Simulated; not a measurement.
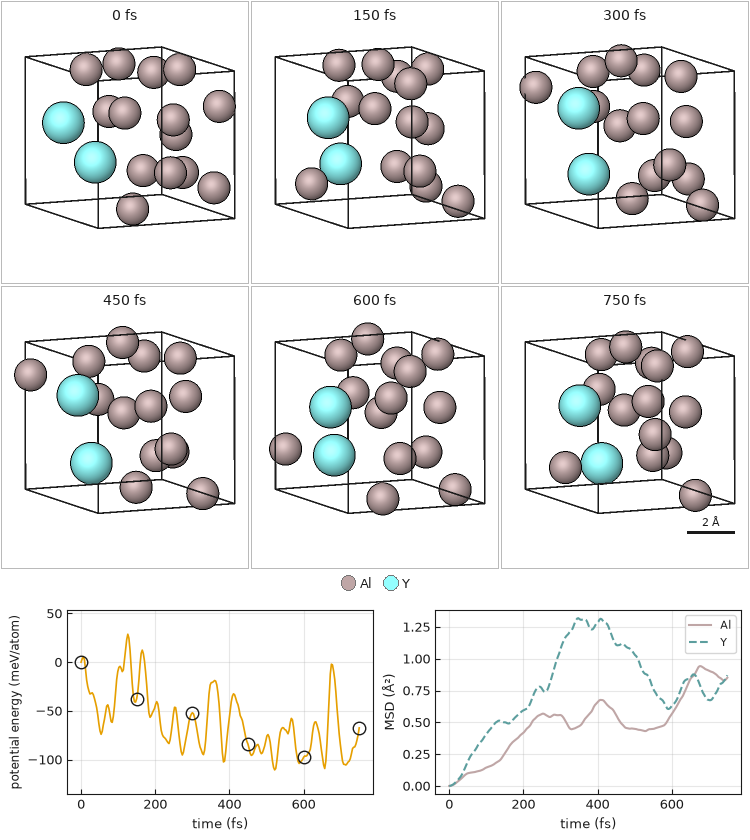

Molecular dynamics of an amorphous cell of composition YAl7 (16 atoms in the cell), 750 fs long. Frames and the history of the run. The picture is a spheres-only view of the simulation cell, seen from a free direction. Atoms that leave the cell re-enter on the other side.

These are results of DFT PBE, scalar-relativistic, plane waves, PAW, not measurements. Settings: plane-wave cutoff 420 eV; k-point mesh 1 × 1 × 1; Fermi-Dirac smearing 0.13 eV; volume 0.96 times that of the reference cell; set temperature 1510 K; time step 3 fs.

**What do the frames and curves show?**

Root-mean-square distances from the starting positions over the second half, with the common drift of all atoms taken out: Y 0.96 Å, Al 0.80 Å. Against the typical shortest distance between atoms in the first frame, about 2.5 Å these are large excursions, but over 750 fs one can't yet tell strong vibration from the start of diffusion. Over the second half the temperature averages 1486 K (spread ±356 K). The potential energy in the second half lies on average 77.1 meV per atom below the first frame. The mean pressure there is 12.1 GPa.

Limits of the set-up: the k-point mesh may be coarse for a cell with partly filled bands; the periodic images lie only 6.4 Å apart, so the values are limited by the cell's size.

Time and hardware: the PBE dynamics run behind this (16 atoms in its input) took 3.2 min on 2 threads of Arm Neoverse V1, with a peak memory of 0.39 GiB. Launch command: `dft run input.yaml --threads 2 --pin off --max-ram 5120MiB --backend cpu --events-out ev --progress --plain --runs-dir out`. The host was shared, and the program was a development build.
